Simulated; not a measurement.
# A thicker film of ZnF2 (110) from three thinner ones

In a field along its normal an insulating film takes a dipole p. Written as a length, p/(ε₀AE), it should grow by 1 − 1/ε for each ångström added.

How it was computed: unnamed code, plane waves with PAW datasets (the program's set soft_2), LDA; rutile films relaxed at a bulk in-plane lattice constant near the measured one, then held in weak fields of both signs with a dipole correction (A is the cell's area, E the outer field).

| run | distance between the outer atoms (Å) | p/(ε₀AE) (Å) |
| --- | --- | --- |
| 2 units | 5.982 | 4.174 |
| 3 units | 8.920 | 6.116 |
| 4 units | 12.307 | 8.121 |
| 5 units | 15.462 | ? |

**Question.** What value belongs in the row marked “?”, and how far can the other rows tell?

A least-squares line through the 3 rows shown has slope 0.6232 and intercept 0.4848; no row lies more than 0.072 Å off it. That slope means ε = 1/(1 − 0.6232) = 2.65. At 15.462 it gives 0.6232 × 15.462 + 0.4848 = 10.121 Å, beyond the rows fitted. Rounding and scatter of the rows alone allow about ±0.146 Å there.

The run itself gives 10.094 Å: a miss of −0.027 Å, or 0.3 % of the value. The length is met to within 1 %, though ε is more sensitive than the length: the two thickest films give ε = 2.67.

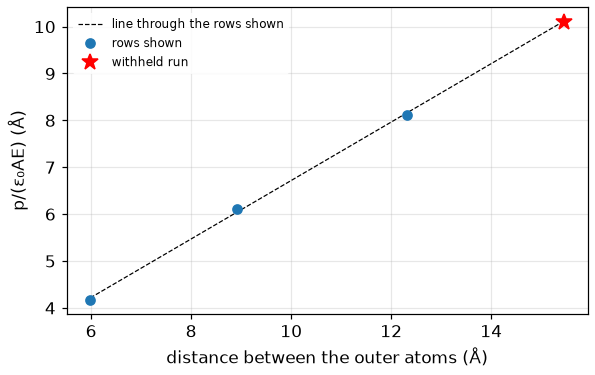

The fit and the withheld run.

Caveats: This is the electronic response alone. A unit is one step of the cut along the normal (a plane, a pair of planes or a cell), and the layers relax along it, away from their bulk spacing where the functional's lattice constant differs from the one held.

Measured cost of this study's runs, whether or not they are used above (LDA, ZnF2, k-mesh 8×4×1, cutoff 420 eV), all on 8 threads of Intel Xeon Platinum 8488C (Sapphire Rapids), shared host:

| run | atoms | runs | wall time |
| --- | --- | --- | --- |
| relaxation of atoms | 12 | 3 | 17 to 49 s each |
| SCF | 12 | 2 | 8.9 to 9.3 s each |
| relaxation of atoms | 18 | 1 | 77 s |
| SCF | 18 | 2 | 16 to 17 s each |
| relaxation of atoms | 24 | 3 | 68 s to 2.3 min each |
| SCF | 24 | 2 | 32 to 34 s each |
| relaxation of atoms and DOS | 30 | 1 | 3.7 min |
| SCF | 30 | 2 | 47 to 48 s each |
| relaxation of atoms | 30 | 2 | 96 to 98 s each |
